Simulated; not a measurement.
# Scatterers in a linear Cu chain, part 4 of 6

Aim: how strongly do single defects scatter electrons in this chain?

DFT LDA, plane waves, PAW; relaxation of a chain's period (the session's first sound run).

So far, conductance of the junction (G₀): step 5 (transmission between the leads, 13 atoms, spin none) 0.658.

### Step 7. Relaxation of the scattering region, 13 atoms, spin collinear

This step: DFT LDA, plane waves, PAW; relaxation of a junction in a chain, ends held.

System of this step: linear Cu chain, two Cu replaced by Re, 3 periods apart. The cell holds 13 atoms: 11 Cu and 2 Re. Its edges and angles: a = 7.500 Å, b = 7.500 Å, c = 29.477 Å, α = 90.0°, β = 90.0°, γ = 90.0°. Regions: held atoms, 8 atoms (8 Cu); free atoms, 5 atoms (3 Cu and 2 Re). Vacuum lies along a and b. The structure's axis is c.

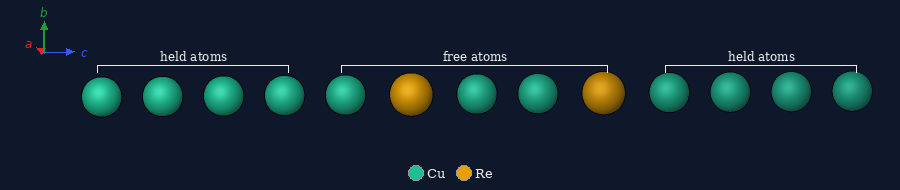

The cell of this step (copper teal, rhenium orange).

5 atoms at the defect are free to relax, while 8 stay where the perfect chain has them, so that the ends still repeat as a lead.

Input file input.yaml:

```yaml
crystal:
  lattice:
    - [7.5, 0.0, 0.0]
    - [0.0, 7.5, 0.0]
    - [0.0, 0.0, 29.4765090836]
  atoms:
    - { symbol: Cu, position: [0.5, 0.5, 0.0] }
    - { symbol: Cu, position: [0.5, 0.5, 0.075138083] }
    - { symbol: Cu, position: [0.5, 0.5, 0.150276166] }
    - { symbol: Cu, position: [0.5, 0.5, 0.22541425] }
    - { symbol: Cu, position: [0.5, 0.5, 0.300552333] }
    - { symbol: Re, position: [0.5, 0.5, 0.381491646], spin: 2.0 }
    - { symbol: Cu, position: [0.5, 0.5, 0.462430958] }
    - { symbol: Cu, position: [0.5, 0.5, 0.537569042] }
    - { symbol: Re, position: [0.5, 0.5, 0.618508354], spin: 2.0 }
    - { symbol: Cu, position: [0.5, 0.5, 0.699447667] }
    - { symbol: Cu, position: [0.5, 0.5, 0.77458575] }
    - { symbol: Cu, position: [0.5, 0.5, 0.849723834] }
    - { symbol: Cu, position: [0.5, 0.5, 0.924861917] }
magnetization:
  spin_polarized: true
kpoints:
  mp_grid: { grid: [1, 1, 3] }
scf:
  occupations: { method: fermi_dirac, width: 0.05 }
hamiltonian:
  xc: lda
relax:
  constraints: [{ sites: [0, 1, 2, 3, 9, 10, 11, 12] }]
  f_tol: 0.03
  max_steps: 40
```

Started as:

```console
> dft run input.yaml --threads 4 --pin off --max-ram 8192MiB --backend cpu --events-out ev --progress --plain --runs-dir out
```

Numbers of over 12 decimals in the logs are rounded to 6 here.

Log:

```text
[...]
Crystal: 13 atoms, lattice volume = 1658.054 Å³
Basis set: ecut = 420 eV, 32515 PW (Γ)
Bands: 146, of which v1, the nominal top of the filled ones, is band 120 counted from 1 (119 counted from 0)
Symmetry: 8 space group operations
k-points: 2 of 3 (time reversal used)
[...]
Starting moments: Σ|m| = 4 μB on 2 of 13 sites
[...]
SCF iter   1: F=—  HF=-93288.113622 eV  |F-HF|=—  |Δ(HF+E_count)|=         —  Δρ=4.15e-2 (↑3.39e-2 ↓4.15e-2)  dr2=6.78e1  dr2_m=8.65e-1  M=5.961 μB ∫|m|=6.019 μB  β_m=0.30  ethr=3.10e-3  ⟨swp⟩=7.0  Hψ=2378  notcnv=0  defer=2
[...]
SCF iter  29: F=-93285.282361 eV  HF=-93285.282376 eV  |F-HF|=1.51e-5  |Δ(HF+E_count)|=   1.19e-6  Δρ=1.90e-5 (↑1.90e-5 ↓1.63e-5)  dr2=1.85e-5  dr2_m=4.63e-7  M=0.000 μB ∫|m|=10.116 μB  ethr=9.41e-9  ⟨swp⟩=2.0  Hψ=1742  notcnv=0
WARN: the starting moments were not kept: 1 of 2 ended reversed and 1 kept their direction, counting a site from 0.1 μB. The largest reversed, site 8 (counted from 0, in the order of the report's site_moments_mub), started with +2.0 μB and closes at -2.8e0 μB in its sphere. The net magnetisation is 4.9e-5 μB in size, at most 0.1 of the 4 μB that the starting moments add up to as vectors. The SCF closed on another mag [...]
SCF 1 converged in 29 iterations: F = -93285.282361 eV  dr2 = 1.85e-5
[...]
relax step   1: F+E_penalty+E_count = -93285.28236076 eV  Δ(F+E_penalty+E_count) = +0.000e0 eV  max|allowed force component| = 5.911e-1 eV/Å  Δτ_max = 0.0000 Å  (29 SCF iters, dr2 threshold 2.25e-5 eV, accepted)
[...]
Starting moments: Σ|m| = 4 μB on 2 of 13 sites; this step starts from the density that it was given
[...]
SCF iter   9: F=-93285.308093 eV  HF=-93285.308093 eV  |F-HF|=1.03e-7  |Δ(HF+E_count)|=   1.83e-6  Δρ=8.42e-6 (↑8.27e-6 ↓8.42e-6)  dr2=2.24e-6  dr2_m=7.06e-7  M=0.001 μB ∫|m|=10.124 μB  ethr=9.14e-9  ⟨swp⟩=3.0  Hψ=1366  notcnv=0
the starting moments were not kept: 1 of 2 ended reversed and 1 kept their direction, counting a site from 0.1 μB. The largest reversed, site 8 (counted from 0, in the order of the report's site_moments_mub), started with +2.0 μB and closes at -2.7e0 μB in its sphere. The net magnetisation is 7.8e-4 μB in size, at most 0.1 of the 4 μB that the starting moments add up to as vectors.
SCF 2 converged in 9 iterations: F = -93285.308093 eV  dr2 = 2.24e-6
[...]
relax step   2: F+E_penalty+E_count = -93285.30809349 eV  Δ(F+E_penalty+E_count) = -2.573e-2 eV  max|allowed force component| = 3.495e-1 eV/Å  Δτ_max = 0.0257 Å  (9 SCF iters, dr2 threshold 2.18e-5 eV, accepted)
SCF iter   1: F=—  HF=-93285.316301 eV  |F-HF|=—  |Δ(HF+E_count)|=         —  Δρ=8.39e-4 (↑8.39e-4 ↓7.55e-4)  dr2=8.27e-3  dr2_m=7.45e-3  M=0.002 μB ∫|m|=10.128 μB  β_m=0.65  ethr=3.63e-5  ⟨swp⟩=5.0  Hψ=1230  notcnv=0  defer=54
[...]
SCF iter   9: F=-93285.318950 eV  HF=-93285.318952 eV  |F-HF|=1.93e-6  |Δ(HF+E_count)|=   1.85e-6  Δρ=1.10e-5 (↑1.10e-5 ↓8.06e-6)  dr2=3.69e-6  dr2_m=6.84e-7  M=0.002 μB ∫|m|=10.131 μB  ethr=3.20e-9  ⟨swp⟩=3.0  Hψ=1368  notcnv=0
[...]
SCF 3 converged in 9 iterations: F = -93285.318950 eV  dr2 = 3.69e-6
relax step   3: F+E_penalty+E_count = -93285.31895043 eV  Δ(F+E_penalty+E_count) = -1.086e-2 eV  max|allowed force component| = 3.905e-2 eV/Å  Δτ_max = 0.0309 Å  (9 SCF iters, dr2 threshold 7.64e-6 eV, accepted)
SCF iter   1: F=—  HF=-93285.320173 eV  |F-HF|=—  |Δ(HF+E_count)|=         —  Δρ=6.03e-5 (↑6.03e-5 ↓5.48e-5)  dr2=9.27e-5  dr2_m=2.98e-5  M=0.002 μB ∫|m|=10.131 μB  β_m=0.65  ethr=2.35e-7  ⟨swp⟩=3.0  Hψ=1042  notcnv=0  defer=54
[...]
SCF iter   9: F=-93285.319047 eV  HF=-93285.319047 eV  |F-HF|=8.61e-9  |Δ(HF+E_count)|=   6.11e-8  Δρ=1.13e-6 (↑1.13e-6 ↓7.97e-7)  dr2=4.97e-8  dr2_m=8.04e-9  M=0.002 μB ∫|m|=10.132 μB  ethr=4.18e-11  ⟨swp⟩=2.0  Hψ=1728  notcnv=0
[...]
SCF 4 converged in 9 iterations: F = -93285.319047 eV  dr2 = 4.97e-8
relax step   4: F+E_penalty+E_count = -93285.31904653 eV  Δ(F+E_penalty+E_count) = -9.610e-5 eV  max|allowed force component| = 2.042e-3 eV/Å  Δτ_max = 0.0025 Å  (9 SCF iters, accepted)
SCF converged after 9 iterations
Magnetization: 0.0017 μB (119.5008 up, 119.4992 down)
Absolute magnetization: 10.1391 μB (∫|ρ↑−ρ↓|, with the PAW one-centre terms)
[...]
Per-site moments (μB) at R_I (Å): [(0.000260331, 0.913608), (0.00167247, 0.913608), (0.011066, 0.913608), (0.051878, 0.913608), (0.265870, 0.930564), (2.670734, 0.967708), (0.216205, 0.945710), (-0.215306, 0.945710), (-2.669996, 0.968012), (-0.262918, 0.913608), (-0.056124, 0.913608), (-0.011686, 0.913608), (-0.00137284, 0.913608)]
Free energy (F): -93285.319047 eV
[...]
Internal energy: -93285.244650 eV  (E = F + TS)
E sigma→0 (E₀):  -93285.281849 eV
Entropy (-TS):   -0.074396 eV (-5.723 meV/atom)
Fermi energy:    -2.972660 eV
[...]
--- Forces (eV/Å), atoms counted from 1 ---
  atom   1  Cu     0.00000000     0.00000000     0.00118688
  atom   2  Cu     0.00000000     0.00000000    -0.00860178
  atom   3  Cu     0.00000000     0.00000000    -0.03436929
  atom   4  Cu     0.00000000     0.00000000     0.27071594
  atom   5  Cu     0.00000000     0.00000000    -0.00024611
  atom   6  Re     0.00000000     0.00000000     0.00101950
  atom   7  Cu     0.00000000     0.00000000    -0.00204219
  atom   8  Cu    -0.00000000     0.00000000     0.00196430
  atom   9  Re     0.00000000     0.00000000    -0.00015556
  atom  10  Cu    -0.00000000     0.00000000    -0.26295220
  atom  11  Cu    -0.00000000     0.00000000    -0.01870223
  atom  12  Cu     0.00000000     0.00000000     0.04433268
  atom  13  Cu    -0.00000000     0.00000000     0.00782857
  max |Σ_I F_I| component: 2.15e-5 eV/Å
--- Relaxed structure (4 steps of the walk, 4 accepted, 0 SCFs on fresh bases) ---
  F+E_penalty+E_count = -93285.31904653 eV   max|allowed force component| = 2.042e-3 eV/Å
  atoms:
    - { symbol: Cu, position: [0.5, 0.5, 0.0] }
    - { symbol: Cu, position: [0.5, 0.5, 0.075138] }
    - { symbol: Cu, position: [0.5, 0.5, 0.150276] }
    - { symbol: Cu, position: [0.5, 0.5, 0.225414] }
    - { symbol: Cu, position: [0.5, 0.5, 0.301947] }
    - { symbol: Re, position: [0.5, 0.5, 0.381534] }
    - { symbol: Cu, position: [0.5, 0.5, 0.461798] }
    - { symbol: Cu, position: [0.5, 0.5, 0.539576] }
    - { symbol: Re, position: [0.5, 0.5, 0.619835] }
    - { symbol: Cu, position: [0.5, 0.5, 0.699448] }
    - { symbol: Cu, position: [0.5, 0.5, 0.774586] }
    - { symbol: Cu, position: [0.5, 0.5, 0.849723834] }
    - { symbol: Cu, position: [0.5, 0.5, 0.924862] }
```

Elapsed: 81 s, on 4 threads of Intel Xeon 6975P-C (Granite Rapids), shared host; peak memory 3.8 GiB.

The steps of the relaxation:

| step | energy less that of the first step (eV) | largest force component (eV/Å) |
| --- | --- | --- |
| 1 | 0.0000 | 0.5911 |
| 2 | -0.0257 | 0.3495 |
| 3 | -0.0366 | 0.0390 |
| 4 | -0.0367 | 0.0020 |

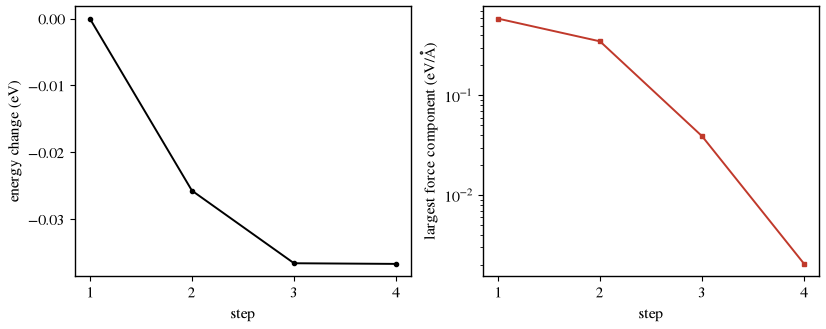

Energy and largest force along the relaxation.

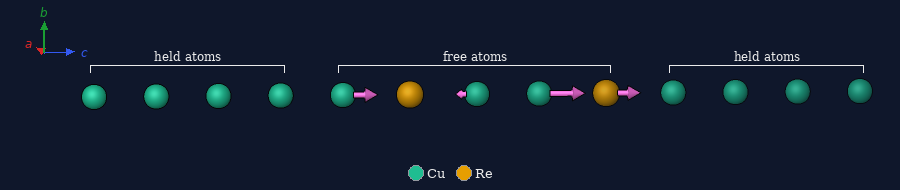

Displacements in the relaxation, exaggerated; the longest in the cell stands for 0.06 Å.

The atoms that moved most (Å):

| atom | dx | dy | dz | length |
| --- | --- | --- | --- | --- |
| Cu8 | 0.000 | 0.000 | 0.059 | 0.059 |
| Cu5 | 0.000 | 0.000 | 0.041 | 0.041 |
| Re9 | 0.000 | 0.000 | 0.039 | 0.039 |
| Cu7 | 0.000 | 0.000 | -0.019 | 0.019 |

This step gave:

| Item | Value |
| --- | --- |
| energy at zero smearing | -93285.2818 eV |
| total moment | 0 μB |
| absolute moment | 10.14 μB |

Site moment by atom:

| atom | site moment (μB) |
| --- | --- |
| Cu1 | 0.00 |
| Cu2 | 0.00 |
| Cu3 | 0.01 |
| Cu4 | 0.05 |
| Cu5 | 0.27 |
| Re6 | 2.67 |
| Cu7 | 0.22 |
| Cu8 | -0.22 |
| Re9 | -2.67 |
| Cu10 | -0.26 |
| Cu11 | -0.06 |
| Cu12 | -0.01 |
| Cu13 | 0.00 |

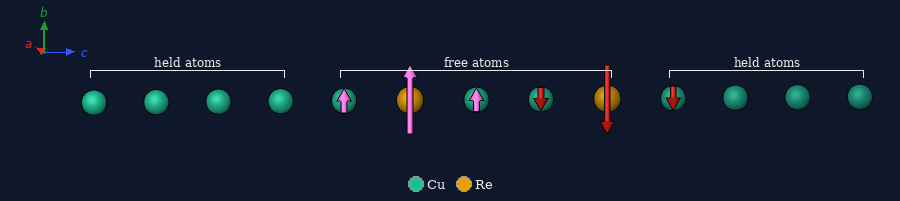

Site moment as arrows, the longest 2.67 μB. Up and down stand for the sign. Arrows give size and sign along the axis of quantisation, drawn up and down the page. Each arrow also spans its atom, so small moments look longer than they are. The two directions have two colours.

The largest force component on a free atom ends at 0.002 eV/Å, under the limit of 0.03. The first Re ends nearest to Cu at 2.35 Å and Cu at 2.37 Å; its sphere holds +2.67 μB.

### Step 8. Transmission, 13 atoms, spin collinear

This step: DFT LDA, plane waves, PAW; transmission of a junction in a chain.

The transmission is computed for this geometry, now with spin, unlike the transmission run before, since moments are present or seeded here.

Input file input.yaml:

```yaml
crystal:
  lattice:
    - [7.5, 0.0, 0.0]
    - [0.0, 7.5, 0.0]
    - [0.0, 0.0, 29.4765090836]
  atoms:
    - { symbol: Cu, position: [0.5, 0.5, 0.0] }
    - { symbol: Cu, position: [0.5, 0.5, 0.075138083] }
    - { symbol: Cu, position: [0.5, 0.5, 0.150276166] }
    - { symbol: Cu, position: [0.5, 0.5, 0.22541425] }
    - { symbol: Cu, position: [0.5, 0.5, 0.3019467881], spin: 0.27 }
    - { symbol: Re, position: [0.5, 0.5, 0.3815342194], spin: 2.67 }
    - { symbol: Cu, position: [0.5, 0.5, 0.4617978834], spin: 0.22 }
    - { symbol: Cu, position: [0.5, 0.5, 0.539576118], spin: -0.22 }
    - { symbol: Re, position: [0.5, 0.5, 0.6198352258], spin: -2.67 }
    - { symbol: Cu, position: [0.5, 0.5, 0.699447667] }
    - { symbol: Cu, position: [0.5, 0.5, 0.77458575] }
    - { symbol: Cu, position: [0.5, 0.5, 0.849723834] }
    - { symbol: Cu, position: [0.5, 0.5, 0.924861917] }
magnetization:
  spin_polarized: true
kpoints:
  mp_grid: { grid: [1, 1, 5] }
scf:
  occupations: { method: fermi_dirac, width: 0.05 }
hamiltonian:
  xc: lda
output:
  transmission:
    e_range: [-2, 2]
    de: 0.035
    kmesh: [1, 1]
    reduced_basis: true
    leads: [[12, 0]]
  dos: { projected: true, e_range: [-4, 3] }
  write_potential: true
  write_density: true
  volumetric_format: npy
```

Log:

```text
[...]
Crystal: 13 atoms, lattice volume = 1658.054 Å³
Basis set: ecut = 420 eV, 32515 PW (Γ)
Bands: 148, of which v1, the nominal top of the filled ones, is band 120 counted from 1 (119 counted from 0)
Symmetry: 8 space group operations
[...]
k-points: 3 of 5 (time reversal used)
[...]
Starting moments: Σ|m| = 6.05 μB on 5 of 13 sites
[...]
SCF iter   1: F=—  HF=-93289.125866 eV  |F-HF|=—  |Δ(HF+E_count)|=         —  Δρ=3.45e-2 (↑3.42e-2 ↓3.45e-2)  dr2=5.05e1  dr2_m=1.17e0  M=0.125 μB ∫|m|=8.645 μB  β_m=0.30  ethr=3.10e-3  ⟨swp⟩=7.2  Hψ=3753  notcnv=0  defer=12
[...]
SCF iter  27: F=-93285.309323 eV  HF=-93285.309323 eV  |F-HF|=3.51e-9  |Δ(HF+E_count)|=   2.84e-9  Δρ=6.37e-7 (↑5.80e-7 ↓6.37e-7)  dr2=2.97e-8  dr2_m=2.27e-9  M=0.002 μB ∫|m|=10.132 μB  ethr=4.18e-11  ⟨swp⟩=1.0  Hψ=1800  notcnv=0
SCF 1 converged in 27 iterations: F = -93285.309323 eV  dr2 = 2.97e-8
[...]
transmission: 74 of 444 steps passed
transmission: 111 of 444 steps passed
[...]
transmission: 444 of 444 steps passed
SCF converged after 27 iterations
Magnetization: 0.0022 μB (119.5011 up, 119.4989 down)
Absolute magnetization: 10.1398 μB (∫|ρ↑−ρ↓|, with the PAW one-centre terms)
[...]
Per-site moments (μB) at R_I (Å): [(0.00030073, 0.913608), (0.00162737, 0.913608), (0.011100, 0.913608), (0.051845, 0.913608), (0.265879, 0.930564), (2.670807, 0.967708), (0.216252, 0.945710), (-0.215336, 0.945710), (-2.670052, 0.968012), (-0.262925, 0.913608), (-0.056069, 0.913608), (-0.011668, 0.913608), (-0.00126316, 0.913608)]
Free energy (F): -93285.309323 eV
[...]
Internal energy: -93285.220401 eV  (E = F + TS)
E sigma→0 (E₀):  -93285.264862 eV
Entropy (-TS):   -0.088922 eV (-6.840 meV/atom)
Fermi energy:    -2.968769 eV
[...]
--- Band table (eV; the first three rows and the last of 6) ---
  k-point 0 ↑: bands = [... 116 lower, -3.1463, -3.1130, -3.1130, -2.7678, -2.7337, -2.4168, -2.3859, -2.3859, ... 24 higher]
  k-point 1 ↑: bands = [... 116 lower, -3.1476, -3.1118, -3.1118, -2.9890, -2.4792, -2.4136, -2.3860, -2.3860, ... 24 higher]
  k-point 2 ↑: bands = [... 116 lower, -3.2036, -3.1351, -3.1099, -3.1099, -2.4194, -2.3861, -2.3861, -2.1687, ... 24 higher]
  k-point 2 ↓: bands = [... 116 lower, -3.2032, -3.1346, -3.1093, -3.1093, -2.4235, -2.3900, -2.3900, -2.1685, ... 24 higher]
--- Transmission ---
  basis      : 497 plane waves across, 37 finite elements along
  points     : 1, standing for a mesh of 1 x 1
[...]
filled         : 1.1 meV over the level at which it is neutral
    channels       : 1.000000e0 up, 1.000000e0 down
[...]
junction   : crystal 0 to crystal 0, -0.41 to 26.85 Å
    transmission   : 9.948354e-1 up, 9.935156e-1 down
    error estimate : 2.485221e-4 up, 9.112612e-4 down from the reduction of the transverse basis, at the most 9.112612e-4 at -0.005000 eV
    conductance    : 1.3692e14 S/m² at 300 K (1.3848e14 on every other energy)
[...]
resistance     : 2.7576e-3 Ω µm² beyond half of each lead's own
```

Wall time 1.7 min (4 threads); peak memory 5 GiB; 6.2 min of CPU time.

Numbers from this step:

```yaml
energy_at_zero_smearing: -93285.2649 eV
transmission_at_the_energy_nearest_the_fermi_level_spin_up: 0.9948
transmission_at_the_energy_nearest_the_fermi_level_spin_down: 0.9935
channels_at_the_energy_nearest_the_fermi_level_spin_up: 1
channels_at_the_energy_nearest_the_fermi_level_spin_down: 1
step_of_the_lead_s_hamiltonian: 45.2 meV
conductance_of_the_junction: 0.9940 G₀
```

Transmission against energy, zero at the Fermi level:

| energy (eV) | spin up | spin down |
| --- | --- | --- |
| -2.0000 | 0.308 | 0.342 |
| -1.7550 | 0.103 | 0.0934 |
| -1.5100 | 0.537 | 0.469 |
| -1.2650 | 0.140 | 0.0442 |
| -0.9850 | 1.05 | 1.01 |
| -0.9150 | 1.08 | 1.04 |
| -0.7400 | 1.01 | 1.01 |
| -0.4950 | 0.992 | 0.990 |
| -0.2500 | 0.993 | 0.988 |
| -0.0050 | 0.995 | 0.994 |
| 0.2400 | 0.993 | 0.993 |
| 0.4850 | 0.990 | 0.990 |
| 0.7650 | 0.995 | 0.995 |
| 1.0100 | 0.997 | 0.997 |
| 1.2550 | 0.999 | 0.999 |
| 1.5000 | 0.999 | 1.000 |
| 1.7450 | 0.998 | 0.999 |

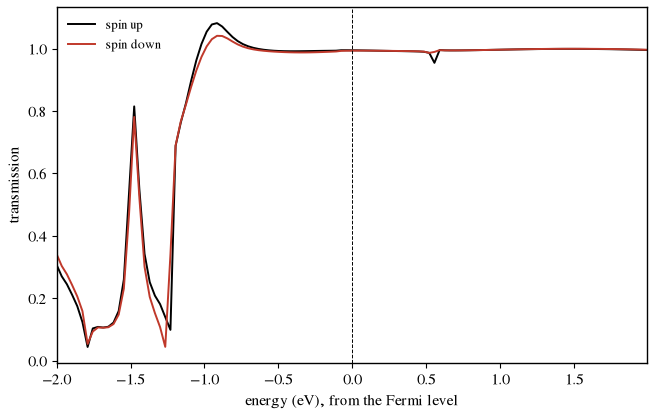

Transmission, plotted against energy.

Open channels of the lead against energy, zero at the Fermi level:

| energy (eV) | spin up | spin down |
| --- | --- | --- |
| -2.0000 | 1 | 1 |
| -1.7550 | 3 | 3 |
| -1.5100 | 3 | 3 |
| -1.2650 | 3 | 3 |
| -0.9850 | 4 | 4 |
| -0.7400 | 6 | 6 |
| -0.4950 | 4 | 4 |
| -0.2500 | 4 | 4 |
| -0.0050 | 1 | 1 |
| 0.2400 | 1 | 1 |
| 0.4850 | 1 | 1 |
| 0.7650 | 1 | 1 |
| 1.0100 | 1 | 1 |
| 1.2550 | 1 | 1 |
| 1.5000 | 1 | 1 |
| 1.7450 | 1 | 1 |

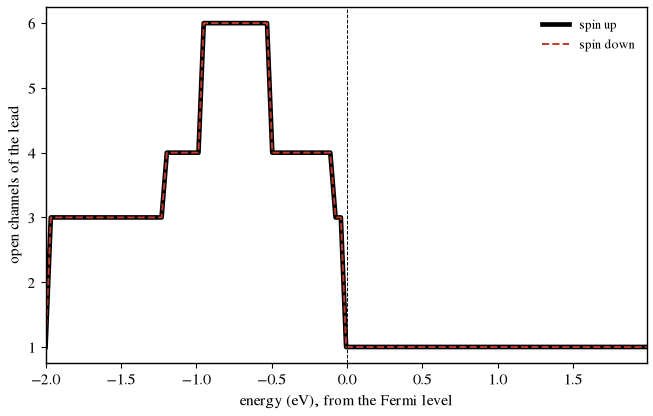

Open channels of the lead, plotted against energy.

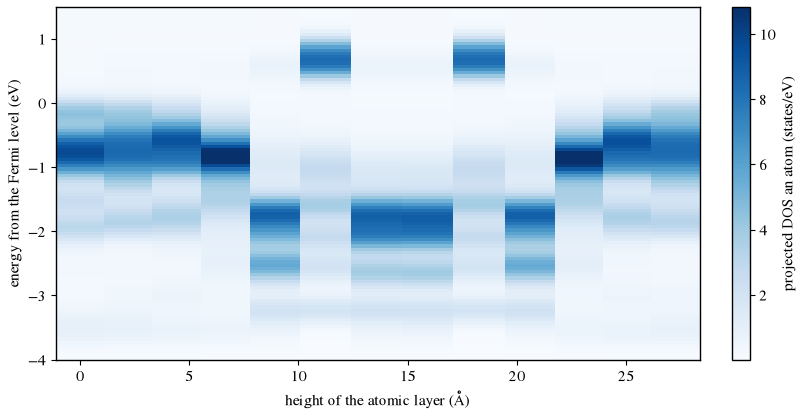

Projected DOS an atom over height of the atomic layer and energy from the Fermi level. Layers: Cu Cu Cu Cu Cu Re Cu Cu Re Cu Cu Cu Cu (hydrogen named only where alone); broadened by a Gaussian of 0.15 eV, since few k-points sample the long cell.

The conductance is 0.994 G₀, with 1 spin-up and 1 spin-down channels open in the lead. The lead's Hamiltonian steps by 45.2 meV, which the program calls too much for a lead.

(Continued in part 5 of 6.)

[Logs are printed without paths, hosts, clocks, repeated set-up lines and the standing remarks that a program may print on its own settings, such as how far it seeks lower states.]

[Hosts, paths, dates, database ids (printed as entryN), source tags and the programs' standing remarks are cut or masked in the printed files.]
